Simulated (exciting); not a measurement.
# Electron–core-hole interaction in the O K spectrum of MgO (Periclase), part 2 of 3

Aim: the O K absorption edge of MgO (Periclase) with the electron–hole interaction treated explicitly, and what each term of the kernel does.

exciting sodium; X-ray absorption, core-level Bethe-Salpeter equation, exchange and statically screened direct term, Tamm-Dancoff, all-electron LAPW+lo PBEsol.

So far. Step 3 (A richer basis for the empty states): Against the first ground state the total energy moves by -10 meV an atom and the gap by -0.01 eV.

The database entry behind the starting cell differs from later determinations by our own check (about 0.1 % long), so it need not match the best structure at ambient conditions.

## 4. Screening, kernels and BSE for O atom 2

The absorber has 6 Mg at 2.11 Å (octahedral, site symmetry m-3m).

Input file input.xml:

```
<input>
  <title>MgO</title>
  <structure speciespath="." autormt="false" epslat="1.0e-5">
    <crystal>
      <basevect>0.0000000000 3.9844875330 3.9844875330</basevect>
      <basevect>3.9844875330 0.0000000000 3.9844875330</basevect>
      <basevect>3.9844875330 3.9844875330 0.0000000000</basevect>
    </crystal>
    <species speciesfile="Mg.xml" rmt="2.240">
      <atom coord="0.0000000000 0.0000000000 0.0000000000"/>
    </species>
    <species speciesfile="O.xml" rmt="1.625">
      <atom coord="0.5000000000 0.5000000000 0.5000000000"/>
    </species>
  </structure>
  <groundstate do="skip" xctype="GGA_PBE_SOL" ngridk="6 6 6" rgkmax="7" gmaxvr="14" nempty="8" swidth="0.001" maxscl="100" epsengy="1e-5"/>
  <xs xstype="BSE" ngridk="6 6 6" ngridq="6 6 6" vkloff="0.097 0.273 0.493" rgkmax="7" nempty="14" gqmax="3" lmaxapwwf="5" lmaxemat="2" broad="0.01654" tevout="true">
    <energywindow intv="18.155 19.772" points="439"/>
    <screening screentype="full" nempty="28"/>
    <BSE xas="true" xasspecies="2" xasatom="1" xasedge="K" bsetype="singlet" nstlxas="1 10"/>
    <qpointset>
      <qpoint>0 0 0</qpoint>
    </qpointset>
    <plan>
      <doonly task="xsgeneigvec"/>
      <doonly task="writepmatxs"/>
      <doonly task="scrgeneigvec"/>
      <doonly task="scrwritepmat"/>
      <doonly task="screen"/>
      <doonly task="scrcoulint"/>
      <doonly task="exccoulint"/>
    </plan>
  </xs>
</input>
```

Input file input.xml for the last start (plan only):

```
  <plan>
    <doonly task="bse"/>
  </plan>
```

Command:

```bash
> OMP_NUM_THREADS=1 mpirun -n 4 exciting
> OMP_NUM_THREADS=4 exciting
```

Numbers of over 12 decimals in the logs are rounded to 6 here.

The log of the run:

```text
| EXCITING SODIUM started for task xsgeneigvec ( 301)                          =
One-shot GS runs for BSE calculations
One-shot GS runs for k+qmt/2 grids
Info(xsgeneigvec): Generating eigenvectors for Q-point      1
Info(xsgeneigvec): Generation of eigenvectors finished
| EXCITING SODIUM started for task writepmatxs ( 320)                          =
Info(writepmatxs): Momentum matrix elements finished
| EXCITING SODIUM started for task scrgeneigvec ( 401)                         =
One-shot GS runs for BSE calculations
One-shot GS runs for k+qmt/2 grids
Info(xsgeneigvec): Generating eigenvectors for Q-point      1
Using screening GS parameters.
Info(xsgeneigvec): Generation of eigenvectors finished
| EXCITING SODIUM started for task scrwritepmat ( 420)                         =
Info(writepmatxs): Momentum matrix elements finished
Info(scrwritepmat): Momentum matrix elements for screening finished
| EXCITING SODIUM started for task screen ( 430)                               =
Info(screenlauncher): Calculating screening for unshifted q-grid.
Info(screenlauncher): Number of q points:      16
Info(screenlauncher): lowest (partially)  unoccupied state:      9
Info(screenlauncher): highest (partially) occupied state  :      8
Info(screenlauncher): number of occupied states considered:    8
Info(screenlauncher): number of unoccupied states considered:   29
Info(screenlauncher): Starting loop over q-points
Info(screenlauncher): Screening for unshifted q-grid finished
Info(screenlauncher): Screening finished
| EXCITING SODIUM started for task scrcoulint ( 440)                           =
Info(scrcoulintlauncher): Setting up screened Coulomb interaction matrix W.
Info(scrcoulintlauncher): Using momentum transfer vectors from list :   1 to  1
Info(scrcoulintlauncher): Calculating screened Coulomb interaction matrix W
Info(scrcoulintlauncher): Momentum transfer list index: iqmt=  1
Info(scrcoulintlauncher): Momentum transfer: vqmtl=   0.000   0.000   0.000
Info(scrcoulintlauncher): Calculating RR block of W
Info(scrcoulint): Inspecting occupations...
Info(setranges_modxs): Number of non-reduced k-points:      216
Info(setranges_modxs): Number of states considered:       23
Info(setranges_modxs): Number of (partially) occupied states:        2
Info(setranges_modxs): Highest (partially) occupied states:        8
Info(setranges_modxs): Number of (partially) unoccupied states:       15
Info(setranges_modxs): Lowest (partially) unoccupied states:        9
Info(scrcoulint): Selecting transitions...
Info(select_transitions): Inspecting transitions in the  band interval:
  lowest occupied state:   1
  highest occupied state:   2
  lowest unoccupied state:   9
  highest unoccupied state:  18
  Opening gap with a scissor of:      0.000/H      0.000/eV
Info(select_transitions): Number of participating transitions:    4320
Info(scrcoulint): Size of file SCCLI will be about     0.139689 GB
Info(scrcoulint): Using q-grid
Info(scrcoulint): Number of reduced q-points:     16
Info(scrcoulint): Number of non-reduced q-points:    216
Info(scrcoulint): Calculating W(G1,G2,qr) fourier coefficients
Info(scrcoulint): Calculating W matrix elements
Info(scrcoulintlauncher): Screened coulomb interaction finished for iqmt=   1
| EXCITING SODIUM started for task exccoulint ( 441)                           =
Info(exccoulintlauncher): Setting up exchange interaction matrix V.
Info(exccoulintlauncher): Using momentum transfer vectors from list :   1 to  1
Info(exccoulintlauncher):Calculating exchange interaction matrix V
Info(exccoulintlauncher): Momentum transfer list index: iqmt=  1
Info(exccoulintlauncher): Momentum transfer: vqmtl=   0.000   0.000   0.000
Info(exccoulintlauncher): Calculating RR block of V
Info(exccoulint): Inspecting occupations...
Info(setranges_modxs): Number of non-reduced k-points:      216
Info(setranges_modxs): Number of states considered:       23
Info(setranges_modxs): Number of (partially) occupied states:        2
Info(setranges_modxs): Highest (partially) occupied states:        8
Info(setranges_modxs): Number of (partially) unoccupied states:       15
Info(setranges_modxs): Lowest (partially) unoccupied states:        9
Info(exccoulint): Selecting transitions...
Info(select_transitions): Inspecting transitions in the  band interval:
  lowest occupied state:   1
  highest occupied state:   2
  lowest unoccupied state:   9
  highest unoccupied state:  18
  Opening gap with a scissor of:      0.000/H      0.000/eV
Info(select_transitions): Number of participating transitions:    4320
Info(exccoulint): Size of file EXCLI will be about     0.139689 GB
Info(exccoulint): Generating plane wave matrix elements for momentum transfer iqmt=   1
  Timing (in seconds)	   :     111.102
Info(exccoulint): Generating V matrix elements
Info(exccoulint): Zeroing Coulomb potential at G+qmt index:  1
Info(exccoulintlauncher): Exchange interaction finished for iqmt=   1
| EXCITING SODIUM started for task bse ( 445)                                  =
Info(bselauncher): Init time:    0.317041
Info(bselauncher): Setting up and diagonalizing BSE Hamiltonian.
Info(bselauncher): Using momentum transfer vectors from list :   1 to  1
Info(bselauncher): Distributing qmt-points over   1 processes.
Info(bselauncher): BSE type: singlet
Info(bselauncher): Momentum transfer list index: iqmt=  1
Info(bselauncher): Momentum transfer: vqmtl=   0.000   0.000   0.000
Info(bse): Inspecting occupations...
Info(setranges_modxs): Number of non-reduced k-points:      216
Info(setranges_modxs): Number of states considered:       23
Info(setranges_modxs): Number of (partially) occupied states:        2
Info(setranges_modxs): Highest (partially) occupied states:        8
Info(setranges_modxs): Number of (partially) unoccupied states:       15
Info(setranges_modxs): Lowest (partially) unoccupied states:        9
Info(select_transitions): Inspecting transitions in the  band interval:
  lowest occupied state:   1
  highest occupied state:   2
  lowest unoccupied state:   9
  highest unoccupied state:  18
  Opening gap with a scissor of:      0.000/H      0.000/eV
Info(select_transitions): Number of participating transitions:    4320
Info(bse): Selecting transitions...
Info(bse):bsegap (eV):   506.370766
Info(bse): Assembling BSE matrix
  RR/RA blocks of global BSE-Hamiltonian:
  Size of the Hamiltonian:    4320
  Number of k-points:     216
  Distributing matrix to   1 processes
  Local matrix shape   4320 x  4320
Info(bse): max local RAM needed for BSE matrices ~     0.278091 GB
Info(setup_bse_block): Setting up RR part of hamiltonian
Info(setup_bse_block): Singlet spin state
Info(bse): Diagonalizing RR Hamiltonian (TDA)
Info(bse): Invoking Lapack routine ZHEEVR
      4320 eigen solutions found in the interval:
         i1=       1 i2=    4320
Info(bse): Writing excition energies and oscillator strengths to text file.
Info(makespectrum_dist): Making spectrum using formula for coupling with time reversed AR basis.
Info(makespectrum_dist): Using formalism for vanishing momentum transfer.
Info(writederived): Writing quantities derived from the macroscopic dielectric function.
Info(bselauncher): Spectrum finished for iqmt=  1
Info(bselauncher): All done for BSE type singlet
```

Wall time 8.4 min (4 MPI ranks of Arm Neoverse V1, shared host).

Wall time by task: xsgeneigvec 3.1 s, writepmatxs 5.8 s, scrgeneigvec 2.9 s, scrwritepmat 1.6 s, screen 65 s, scrcoulint 4.5 min, exccoulint 1.9 min, bse 41 s.

The O K spectrum of O atom 2 (energy from the Kohn–Sham onset, core level to the lowest empty state found on the meshes used, 506.01 eV; the ground-state mesh sets it, and the shifted mesh has its lowest transition 0.36 eV above it; Im ε scaled to the maximum of the singlet run; cut below the end of the band set):

```csv
E (eV),Im ε
-3.0,0.03
-2.0,0.04
-1.0,0.08
0.0,0.26
1.0,0.74
2.0,0.98
3.0,0.90
4.0,0.68
5.0,0.60
6.0,0.31
7.0,0.18
8.0,0.11
9.0,0.10
10.0,0.15
11.0,0.34
12.0,0.23
13.0,0.17
14.0,0.12
15.0,0.12
16.0,0.14
17.0,0.12
```

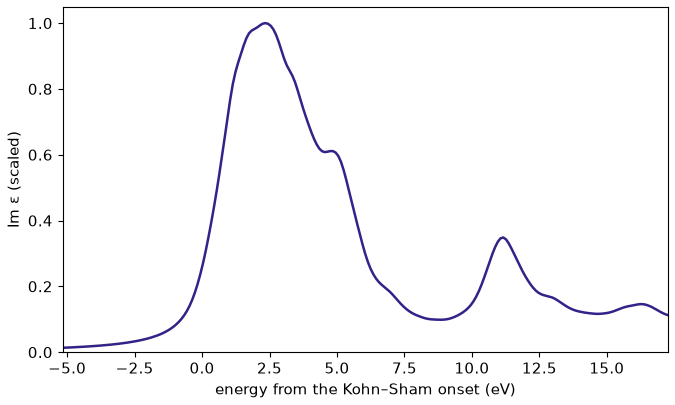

The O K edge of O atom 2.

Maxima (height): 2.3 eV (1.00) and 11.2 eV (0.35).

The Hamiltonian has 4320 rows. The lowest groups of eigenvalues and the brightest ones, on the scale above (the program counts from the shifted mesh's onset, 0.36 eV higher). Core spinors bring spin-forbidden partners, so dark means forbidden by spin or by symmetry, and the shifted mesh splits states that symmetry would keep together:

```csv
energy (eV),states within 10 meV,relative strength
-0.668,2,0.0033
-0.101,2,0.12
0.192,2,0.19
0.358,2,0.28
0.515,2,0.24
0.705,2,0.33
0.780,2,0.48
1.140,1,1.00
1.645,2,0.40
1.677,2,0.65
1.847,2,0.47
2.075,2,0.39
3.403,2,0.38
```

## 5. Independent particles

input.xml, as its differences from that of step 4:

```diff
@@ -19,3 +19,3 @@
     <screening screentype="full" nempty="28"/>
-    <BSE xas="true" xasspecies="2" xasatom="1" xasedge="K" bsetype="singlet" nstlxas="1 10"/>
+    <BSE xas="true" xasspecies="2" xasatom="1" xasedge="K" bsetype="IP" nstlxas="1 10"/>
     <qpointset>
@@ -24,9 +24,3 @@
     <plan>
-      <doonly task="xsgeneigvec"/>
-      <doonly task="writepmatxs"/>
-      <doonly task="scrgeneigvec"/>
-      <doonly task="scrwritepmat"/>
-      <doonly task="screen"/>
-      <doonly task="scrcoulint"/>
-      <doonly task="exccoulint"/>
+      <doonly task="bse"/>
     </plan>
```

Command:

```bash
> OMP_NUM_THREADS=4 exciting
```

The log of the run:

```text
| EXCITING SODIUM started for task bse ( 445)                                  =
Info(bselauncher): Init time:    0.317324
Info(bselauncher): Setting up and diagonalizing BSE Hamiltonian.
Info(bselauncher): Using momentum transfer vectors from list :   1 to  1
Info(bselauncher): Distributing qmt-points over   1 processes.
Info(bselauncher): BSE type: IP
Info(bselauncher): Momentum transfer list index: iqmt=  1
Info(bselauncher): Momentum transfer: vqmtl=   0.000   0.000   0.000
Info(bse): Inspecting occupations...
Info(setranges_modxs): Number of non-reduced k-points:      216
[...]
highest unoccupied state:  18
  Opening gap with a scissor of:      0.000/H      0.000/eV
Info(select_transitions): Number of participating transitions:    4320
Info(bse): Selecting transitions...
Info(bse):bsegap (eV):   506.370766
Info(bse): IP requested, nothing much to do
Info(bse): Writing excition energies and oscillator strengths to text file.
Info(makespectrum_dist): Making spectrum using formula for coupling with time reversed AR basis.
Info(makespectrum_dist): Using formalism for vanishing momentum transfer.
Info(writederived): Writing quantities derived from the macroscopic dielectric function.
Info(bselauncher): Spectrum finished for iqmt=  1
Info(bselauncher): All done for BSE type IP
```

The job ended after 1.5 s (4 threads).

Maxima (height): 7.4 eV (1.08), 12.7 eV (0.39) and 14.0 eV (0.35). Against the singlet run the r.m.s. difference is 97 %. Moving the earlier curve by +4.5 eV leaves 43 %. The highest maximum lies at 7.4 eV (1.08), against 2.3 eV (1.00).

## 6. Exchange alone

input.xml, as its differences from that of step 5:

```diff
@@ -19,3 +19,3 @@
     <screening screentype="full" nempty="28"/>
-    <BSE xas="true" xasspecies="2" xasatom="1" xasedge="K" bsetype="IP" nstlxas="1 10"/>
+    <BSE xas="true" xasspecies="2" xasatom="1" xasedge="K" bsetype="RPA" nstlxas="1 10"/>
     <qpointset>
```

Command:

```bash
> OMP_NUM_THREADS=4 exciting
```

The log of the run:

```text
| EXCITING SODIUM started for task bse ( 445)                                  =
Info(bselauncher): Init time:    0.315792
Info(bselauncher): Setting up and diagonalizing BSE Hamiltonian.
Info(bselauncher): Using momentum transfer vectors from list :   1 to  1
Info(bselauncher): Distributing qmt-points over   1 processes.
Info(bselauncher): BSE type: RPA
Info(bselauncher): Momentum transfer list index: iqmt=  1
Info(bselauncher): Momentum transfer: vqmtl=   0.000   0.000   0.000
Info(bse): Inspecting occupations...
Info(setranges_modxs): Number of non-reduced k-points:      216
[...]
Info(setup_bse_block): Setting up RR part of hamiltonian
Info(setup_bse_block): Using RPA approximation
Info(bse): Diagonalizing RR Hamiltonian (TDA)
Info(bse): Invoking Lapack routine ZHEEVR
      4320 eigen solutions found in the interval:
         i1=       1 i2=    4320
Info(bse): Writing excition energies and oscillator strengths to text file.
Info(makespectrum_dist): Making spectrum using formula for coupling with time reversed AR basis.
Info(makespectrum_dist): Using formalism for vanishing momentum transfer.
Info(writederived): Writing quantities derived from the macroscopic dielectric function.
Info(bselauncher): Spectrum finished for iqmt=  1
Info(bselauncher): All done for BSE type RPA
```

The job ended after 40 s (4 threads).

Maxima (height): 7.5 eV (1.07), 12.7 eV (0.39) and 14.0 eV (0.36). The spectrum differs from the independent-particle run by 5 % r.m.s.

## 7. Local-field cutoff

Changed against the first singlet run: cutoff of the kernels (bohr⁻¹) from 3 to 1.5.

input.xml, as its differences from that of step 6:

```diff
@@ -16,6 +16,6 @@
   <groundstate do="skip" xctype="GGA_PBE_SOL" ngridk="6 6 6" rgkmax="7" gmaxvr="14" nempty="8" swidth="0.001" maxscl="100" epsengy="1e-5"/>
-  <xs xstype="BSE" ngridk="6 6 6" ngridq="6 6 6" vkloff="0.097 0.273 0.493" rgkmax="7" nempty="14" gqmax="3" lmaxapwwf="5" lmaxemat="2" broad="0.01654" tevout="true">
+  <xs xstype="BSE" ngridk="6 6 6" ngridq="6 6 6" vkloff="0.097 0.273 0.493" rgkmax="7" nempty="14" gqmax="1.5" lmaxapwwf="5" lmaxemat="2" broad="0.01654" tevout="true">
     <energywindow intv="18.155 19.772" points="439"/>
     <screening screentype="full" nempty="28"/>
-    <BSE xas="true" xasspecies="2" xasatom="1" xasedge="K" bsetype="RPA" nstlxas="1 10"/>
+    <BSE xas="true" xasspecies="2" xasatom="1" xasedge="K" bsetype="singlet" nstlxas="1 10"/>
     <qpointset>
@@ -24,3 +24,6 @@
     <plan>
-      <doonly task="bse"/>
+      <doonly task="xsgeneigvec"/>
+      <doonly task="screen"/>
+      <doonly task="scrcoulint"/>
+      <doonly task="exccoulint"/>
     </plan>
```

Input file input.xml for the last start (plan only):

```
  <plan>
    <doonly task="bse"/>
  </plan>
```

Command:

```bash
> OMP_NUM_THREADS=1 mpirun -n 4 exciting
> OMP_NUM_THREADS=4 exciting
```

The log of the run:

```text
| EXCITING SODIUM started for task xsgeneigvec ( 301)                          =
One-shot GS runs for BSE calculations
One-shot GS runs for k+qmt/2 grids
Info(xsgeneigvec): Generating eigenvectors for Q-point      1
Info(xsgeneigvec): Generation of eigenvectors finished
| EXCITING SODIUM started for task screen ( 430)                               =
Info(screenlauncher): Calculating screening for unshifted q-grid.
Info(screenlauncher): Number of q points:      16
Info(screenlauncher): lowest (partially)  unoccupied state:      9
[...]
Info(setup_bse_block): Setting up RR part of hamiltonian
Info(setup_bse_block): Singlet spin state
Info(bse): Diagonalizing RR Hamiltonian (TDA)
Info(bse): Invoking Lapack routine ZHEEVR
      4320 eigen solutions found in the interval:
         i1=       1 i2=    4320
Info(bse): Writing excition energies and oscillator strengths to text file.
Info(makespectrum_dist): Making spectrum using formula for coupling with time reversed AR basis.
Info(makespectrum_dist): Using formalism for vanishing momentum transfer.
Info(writederived): Writing quantities derived from the macroscopic dielectric function.
Info(bselauncher): Spectrum finished for iqmt=  1
Info(bselauncher): All done for BSE type singlet
```

Run time: 3.9 min. Hardware: 4 MPI ranks.

Wall time by task: xsgeneigvec 3.1 s, screen 38 s, scrcoulint 2.2 min, exccoulint 18 s, bse 40 s.

These settings are cheaper. The spectrum differs from the singlet run by 10 % r.m.s. The highest maximum lies at 2.6 eV (1.00), against 2.3 eV (1.00). The kernels miss the short-range part of the Coulomb interaction, its components above their cutoff.

```csv
E (eV),first run,this run
-3.0,0.03,0.02
-2.0,0.04,0.04
-1.0,0.08,0.07
0.0,0.26,0.21
1.0,0.74,0.60
2.0,0.98,0.92
3.0,0.90,0.96
4.0,0.68,0.75
5.0,0.60,0.65
6.0,0.31,0.34
7.0,0.18,0.19
8.0,0.11,0.12
9.0,0.10,0.10
10.0,0.15,0.15
11.0,0.34,0.34
12.0,0.23,0.24
13.0,0.17,0.17
14.0,0.12,0.13
15.0,0.12,0.12
16.0,0.14,0.15
17.0,0.12,0.13
```

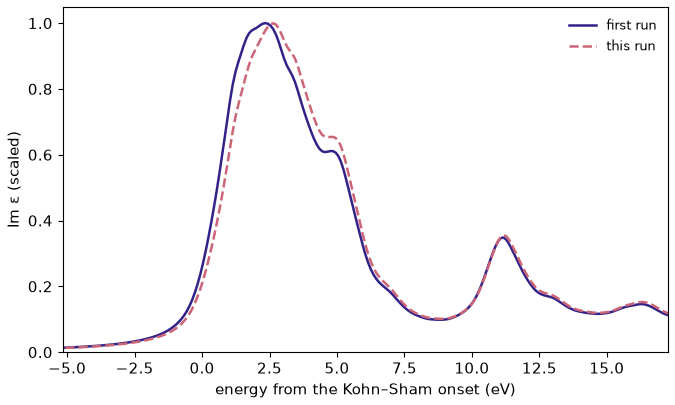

This run beside the first singlet run.

(Continued in part 3 of 3.)

[Banner, clock and machine lines of the logs are left out without a mark of their own.]

[Logs are printed without paths, hosts, clocks, repeated set-up lines and the standing remarks that a program may print on its own settings, such as how far it seeks lower states.]

[Hosts, paths, dates, database ids (printed as entryN), source tags and the programs' standing remarks are cut or masked in the printed files.]
